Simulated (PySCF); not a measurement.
**CH$_{4}$OSSi (charge +1): single-point calculation (part 2 of 2)**

CH$_{4}$OSSi, charge +1, multiplicity 2; RPA (r2SCAN)/ANO-RCC-VDZP, UKS, sfX2C (PySCF 2.14.0). The geometry is that of the parent species in another charge or spin state. The geometry comes from this level: GFN2-xTB.

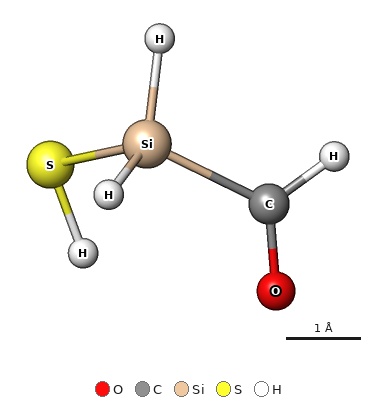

**Figure 1.** The structure (ball-and-stick view, seen at a tilt).

### Output, continued
```
******** <class 'pyscf.df.df.DF'> ********
auxbasis = auxmol.basis = {'O': [[0, [np.float64(4396.351488), 1]], [0, [np.float64(2198.175744), 1]], [0, [np.float64(1099.087872), 1]], [0, [np.float64(549.543936), 1]], [0, [np.float64(274.771968), 1]], [0, [np.float64(137.385984), 1]], [0, [np.float64(68.692992), 1]], [0, [np.float64(34.346496), 1]], [0, [np.float64(17.173248), 1]], [0, [np.float64(8.586624), 1]], [0, [np.float64(4.293312), 1]], [0, [np.float64(2.146656), 1]], [0, [np.float64(1.073328), 1]], [0, [np.float64(0.536664), 1]], [0, [np.float64(0.268332), 1]], [0, [np.float64(0.134166), 1]], [1, [np.float64(450.65295441891396), 1]], [1, [np.float64(225.32647720945698), 1]], [1, [np.float64(112.66323860472849), 1]], [1, [np.float64(56.331619302364246), 1]], [1, [np.float64(28.165809651182123), 1]], [1, [np.float64(14.082904825591061), 1]], [1, [np.float64(7.041452412795531), 1]], [1, [np.float64(3.5207262063977653), 1]], [1, [np.float64(1.7603631031988827), 1]], [1, [np.float64(0.8801815515994413), 1]], [1, [np.float64(0.44009077579972067), 1]], [1, [np.float64(0.22004538789986033), 1]], [1, [np.float64(0.11002269394993017), 1]], [2, [np.float64(184.778752), 1]], [2, [np.float64(92.389376), 1]], [2, [np.float64(46.194688), 1]], [2, [np.float64(23.097344), 1]], [2, [np.float64(11.548672), 1]], [2, [np.float64(5.774336), 1]], [2, [np.float64(2.887168), 1]], [2, [np.float64(1.443584), 1]], [2, [np.float64(0.721792), 1]], [2, [np.float64(0.360896), 1]], [2, [np.float64(0.180448), 1]], [2, [np.float64(0.090224), 1]], [3, [np.float64(21.802353093301466), 1]], [3, [np.float64(10.901176546650733), 1]], [3, [np.float64(5.4505882733253666), 1]], [3, [np.float64(2.7252941366626833), 1]], [3, [np.float64(1.3626470683313416), 1]], [3, [np.float64(0.6813235341656708), 1]], [3, [np.float64(0.3406617670828354), 1]], [3, [np.float64(0.1703308835414177), 1]], [4, [np.float64(5.144992), 1]], [4, [np.float64(2.572496), 1]], [4, [np.float64(1.286248), 1]], [4, [np.float64(0.643124), 1]], [4, [np.float64(0.321562), 1]]], 'H': [[0, [np.float64(229.064704), 1]], [0, [np.float64(114.532352), 1]], [0, [np.float64(57.266176), 1]], [0, [np.float64(28.633088), 1]], [0, [np.float64(14.316544), 1]], [0, [np.float64(7.158272), 1]], [0, [np.float64(3.579136), 1]], [0, [np.float64(1.789568), 1]], [0, [np.float64(0.894784), 1]], [0, [np.float64(0.447392), 1]], [0, [np.float64(0.223696), 1]], [0, [np.float64(0.111848), 1]], [0, [np.float64(0.055924), 1]], [1, [np.float64(26.914844975787172), 1]], [1, [np.float64(13.457422487893586), 1]], [1, [np.float64(6.728711243946793), 1]], [1, [np.float64(3.3643556219733965), 1]], [1, [np.float64(1.6821778109866983), 1]], [1, [np.float64(0.8410889054933491), 1]], [1, [np.float64(0.42054445274667457), 1]], [1, [np.float64(0.21027222637333728), 1]], [1, [np.float64(0.10513611318666864), 1]], [2, [np.float64(3.162464), 1]], [2, [np.float64(1.581232), 1]], [2, [np.float64(0.790616), 1]], [2, [np.float64(0.395308), 1]], [2, [np.float64(0.197654), 1]]], 'Si': [[0, [np.float64(16105.340928), 1]], [0, [np.float64(8052.670464), 1]], [0, [np.float64(4026.335232), 1]], [0, [np.float64(2013.167616), 1]], [0, [np.float64(1006.583808), 1]], [0, [np.float64(503.291904), 1]], [0, [np.float64(251.645952), 1]], [0, [np.float64(125.822976), 1]], [0, [np.float64(62.911488), 1]], [0, [np.float64(31.455744), 1]], [0, [np.float64(15.727872), 1]], [0, [np.float64(7.863936), 1]], [0, [np.float64(3.931968), 1]], [0, [np.float64(1.965984), 1]], [0, [np.float64(0.982992), 1]], [0, [np.float64(0.491496), 1]], [0, [np.float64(0.245748), 1]], [0, [np.float64(0.122874), 1]], [0, [np.float64(0.061437), 1]], [1, [np.float64(1755.949722897076), 1]], [1, [np.float64(877.974861448538), 1]], [1, [np.float64(438.987430724269), 1]], [1, [np.float64(219.4937153621345), 1]], [1, [np.float64(109.74685768106725), 1]], [1, [np.float64(54.87342884053363), 1]], [1, [np.float64(27.436714420266814), 1]], [1, [np.float64(13.718357210133407), 1]], [1, [np.float64(6.859178605066703), 1]], [1, [np.float64(3.4295893025333517), 1]], [1, [np.float64(1.7147946512666759), 1]], [1, [np.float64(0.8573973256333379), 1]], [1, [np.float64(0.42869866281666896), 1]], [1, [np.float64(0.21434933140833448), 1]], [1, [np.float64(0.10717466570416724), 1]], [1, [np.float64(0.05358733285208362), 1]], [2, [np.float64(382.8989952), 1]], [2, [np.float64(191.4494976), 1]], [2, [np.float64(95.7247488), 1]], [2, [np.float64(47.8623744), 1]], [2, [np.float64(23.9311872), 1]], [2, [np.float64(11.9655936), 1]], [2, [np.float64(5.9827968), 1]], [2, [np.float64(2.9913984), 1]], [2, [np.float64(1.4956992), 1]], [2, [np.float64(0.7478496), 1]], [2, [np.float64(0.3739248), 1]], [2, [np.float64(0.1869624), 1]], [2, [np.float64(0.0934812), 1]], [2, [np.float64(0.0467406), 1]], [3, [np.float64(34.64945896945484), 1]], [3, [np.float64(17.32472948472742), 1]], [3, [np.float64(8.66236474236371), 1]], [3, [np.float64(4.331182371181855), 1]], [3, [np.float64(2.1655911855909276), 1]], [3, [np.float64(1.0827955927954638), 1]], [3, [np.float64(0.5413977963977319), 1]], [3, [np.float64(0.27069889819886594), 1]], [3, [np.float64(0.13534944909943297), 1]], [3, [np.float64(0.06767472454971649), 1]], [4, [np.float64(3.1355136), 1]], [4, [np.float64(1.5677568), 1]], [4, [np.float64(0.7838784), 1]], [4, [np.float64(0.3919392), 1]], [4, [np.float64(0.1959696), 1]], [4, [np.float64(0.0979848), 1]]], 'C': [[0, [np.float64(2272.78848), 1]], [0, [np.float64(1136.39424), 1]], [0, [np.float64(568.19712), 1]], [0, [np.float64(284.09856), 1]], [0, [np.float64(142.04928), 1]], [0, [np.float64(71.02464), 1]], [0, [np.float64(35.51232), 1]], [0, [np.float64(17.75616), 1]], [0, [np.float64(8.87808), 1]], [0, [np.float64(4.43904), 1]], [0, [np.float64(2.21952), 1]], [0, [np.float64(1.10976), 1]], [0, [np.float64(0.55488), 1]], [0, [np.float64(0.27744), 1]], [0, [np.float64(0.13872), 1]], [0, [np.float64(0.06936), 1]], [1, [np.float64(461.7184455514335), 1]], [1, [np.float64(230.85922277571674), 1]], [1, [np.float64(115.42961138785837), 1]], [1, [np.float64(57.714805693929186), 1]], [1, [np.float64(28.857402846964593), 1]], [1, [np.float64(14.428701423482297), 1]], [1, [np.float64(7.214350711741148), 1]], [1, [np.float64(3.607175355870574), 1]], [1, [np.float64(1.803587677935287), 1]], [1, [np.float64(0.9017938389676435), 1]], [1, [np.float64(0.45089691948382177), 1]], [1, [np.float64(0.22544845974191088), 1]], [1, [np.float64(0.11272422987095544), 1]], [1, [np.float64(0.05636211493547772), 1]], [2, [np.float64(93.7984), 1]], [2, [np.float64(46.8992), 1]], [2, [np.float64(23.4496), 1]], [2, [np.float64(11.7248), 1]], [2, [np.float64(5.8624), 1]], [2, [np.float64(2.9312), 1]], [2, [np.float64(1.4656), 1]], [2, [np.float64(0.7328), 1]], [2, [np.float64(0.3664), 1]], [2, [np.float64(0.1832), 1]], [2, [np.float64(0.0916), 1]], [2, [np.float64(0.0458), 1]], [3, [np.float64(22.11403038319338), 1]], [3, [np.float64(11.05701519159669), 1]], [3, [np.float64(5.528507595798345), 1]], [3, [np.float64(2.7642537978991726), 1]], [3, [np.float64(1.3821268989495863), 1]], [3, [np.float64(0.6910634494747931), 1]], [3, [np.float64(0.3455317247373966), 1]], [3, [np.float64(0.1727658623686983), 1]], [3, [np.float64(0.08638293118434914), 1]], [4, [np.float64(2.606816), 1]], [4, [np.float64(1.303408), 1]], [4, [np.float64(0.651704), 1]], [4, [np.float64(0.325852), 1]], [4, [np.float64(0.162926), 1]]], 'S': [[0, [np.float64(25825.1685888), 1]], [0, [np.float64(12912.5842944), 1]], [0, [np.float64(6456.2921472), 1]], [0, [np.float64(3228.1460736), 1]], [0, [np.float64(1614.0730368), 1]], [0, [np.float64(807.0365184), 1]], [0, [np.float64(403.5182592), 1]], [0, [np.float64(201.7591296), 1]], [0, [np.float64(100.8795648), 1]], [0, [np.float64(50.4397824), 1]], [0, [np.float64(25.2198912), 1]], [0, [np.float64(12.6099456), 1]], [0, [np.float64(6.3049728), 1]], [0, [np.float64(3.1524864), 1]], [0, [np.float64(1.5762432), 1]], [0, [np.float64(0.7881216), 1]], [0, [np.float64(0.3940608), 1]], [0, [np.float64(0.1970304), 1]], [0, [np.float64(0.0985152), 1]], [1, [np.float64(2705.4228116927693), 1]], [1, [np.float64(1352.7114058463847), 1]], [1, [np.float64(676.3557029231923), 1]], [1, [np.float64(338.17785146159616), 1]], [1, [np.float64(169.08892573079808), 1]], [1, [np.float64(84.54446286539904), 1]], [1, [np.float64(42.27223143269952), 1]], [1, [np.float64(21.13611571634976), 1]], [1, [np.float64(10.56805785817488), 1]], [1, [np.float64(5.28402892908744), 1]], [1, [np.float64(2.64201446454372), 1]], [1, [np.float64(1.32100723227186), 1]], [1, [np.float64(0.66050361613593), 1]], [1, [np.float64(0.330251808067965), 1]], [1, [np.float64(0.1651259040339825), 1]], [1, [np.float64(0.08256295201699125), 1]], [2, [np.float64(283.4178048), 1]], [2, [np.float64(141.7089024), 1]], [2, [np.float64(70.8544512), 1]], [2, [np.float64(35.4272256), 1]], [2, [np.float64(17.7136128), 1]], [2, [np.float64(8.8568064), 1]], [2, [np.float64(4.4284032), 1]], [2, [np.float64(2.2142016), 1]], [2, [np.float64(1.1071008), 1]], [2, [np.float64(0.5535504), 1]], [2, [np.float64(0.2767752), 1]], [2, [np.float64(0.1383876), 1]], [2, [np.float64(0.0691938), 1]], [3, [np.float64(53.83268044464456), 1]], [3, [np.float64(26.91634022232228), 1]], [3, [np.float64(13.45817011116114), 1]], [3, [np.float64(6.72908505558057), 1]], [3, [np.float64(3.364542527790285), 1]], [3, [np.float64(1.6822712638951425), 1]], [3, [np.float64(0.8411356319475712), 1]], [3, [np.float64(0.4205678159737856), 1]], [3, [np.float64(0.2102839079868928), 1]], [3, [np.float64(0.1051419539934464), 1]], [4, [np.float64(5.1125184), 1]], [4, [np.float64(2.5562592), 1]], [4, [np.float64(1.2781296), 1]], [4, [np.float64(0.6390648), 1]], [4, [np.float64(0.3195324), 1]], [4, [np.float64(0.1597662), 1]]]}
Lowest orbital energy difference: ( 1.3238e-01,  2.3702e-02)
E(URPA) = -803.851385008275  E_corr = -0.881380909203013  E_hf = -802.970004099072

WARN: Destination object of to_hf/to_ks method is not an X2C object. Convert dst to X2C object.

E = -803.8514017969 Eh
```

The run was set up as follows.

### Input (run.py)
```python
from pyscf import gto, dft
from pyscf.gw.urpa import URPA

system = gto.Mole()
system.atom = '''
O     -1.279968    -0.314791    -3.567236
C     -0.870540     1.182666    -1.902709
Si     1.239774     0.369271     0.942898
S     -0.736634    -2.551206     2.936464
H     -1.760677     3.078647    -1.985856
H      1.395034     2.511597     2.651834
H      3.654541    -0.578502     0.024415
H     -1.641529    -3.697703     0.900171
'''
system.unit = 'bohr'
system.max_memory = 1860
system.basis = 'ano-rcc-vdzp'
system.spin = 1
system.verbose = 4
system.charge = 1
system.build()

ks = dft.UKS(system, xc='r2scan')
ks = ks.sfx2c1e()
ks.grids.level = 4
ks.conv_tol = 1e-10
ks.kernel()
if not ks.converged:
    ks = ks.newton().run(ks.mo_coeff, ks.mo_occ)

rpa = URPA(ks, frozen=12)
rpa.kernel()
e_exx = ks.to_hf().energy_tot(ks.make_rdm1())
e_tot = e_exx + rpa.e_corr
print('E = %.10f Eh' % e_tot)
```

Command:
```bash
OMP_NUM_THREADS=1 python run.py
```

### Results in brief

```json
{"quantity": "outcome", "value": "converged"}
{"quantity": "total energy", "value": "−803.851402 hartree"}
{"quantity": "SCF energy", "value": "−804.802623 hartree"}
{"quantity": "correlation energy", "value": "−0.881381 hartree"}
{"quantity": "basis functions", "value": "84"}
{"quantity": "⟨S²⟩", "value": "0.758"}
{"quantity": "hardware", "value": "1 thread of Arm Neoverse V1, 24 GiB of memory available, shared host"}
{"quantity": "wall time", "value": "2.3 min"}
{"quantity": "peak memory", "value": "0.74 GiB"}
```

### Remarks

Also noted for this run: dipole of an ion depends on the origin; the logged alpha LUMO, the gap or both are in doubt.
